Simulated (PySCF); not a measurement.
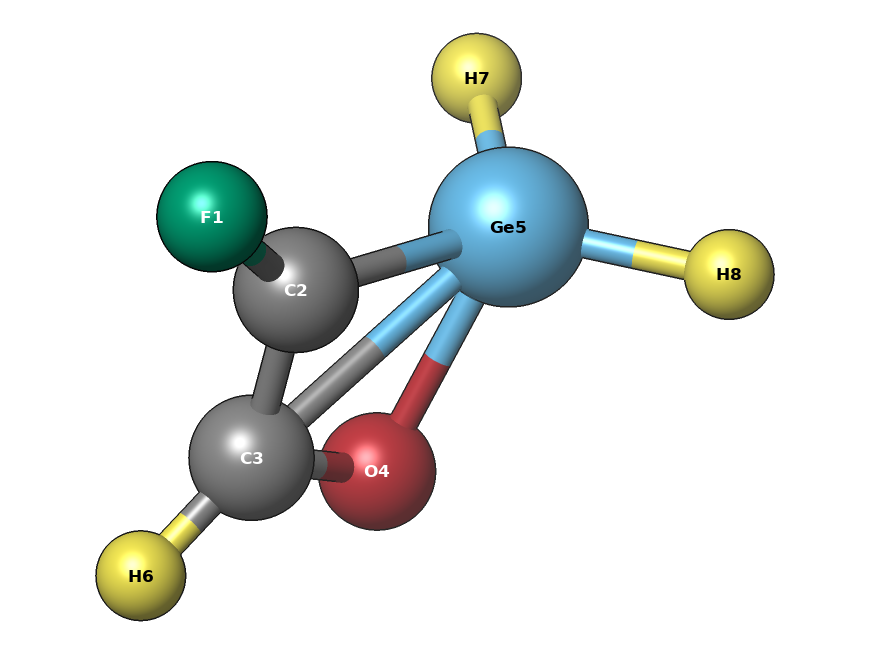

Computed geometry: GFN2-xTB optimisation. No frequency run is at hand to confirm it as a minimum. Level of theory: delta-SCF UKS SCAN, pcX-2 on the ionised atom, pcseg-1 elsewhere, spin-free X2C (PySCF 2.14.0).

Give the core-electron binding energies (to vacuum) of F1 1s, C2 1s, C3 1s, O4 1s.

```tsv
atom	level	binding energy (eV)
F1	1s	692.9
C2	1s	292.0
C3	1s	292.0
O4	1s	537.8
```

The geometry is semi-empirical. Around Ge such bond lengths and angles can be off by a tenth of an ångström or more and by several degrees, and values that hang on the shape move with them.

Time and hardware: the PySCF run behind this (8 atoms in its input) took 66 s (wall time) on one thread of Intel Xeon at 2.5 GHz, with a peak memory of 0.46 GiB. The host was shared with other jobs, which can slow a run.
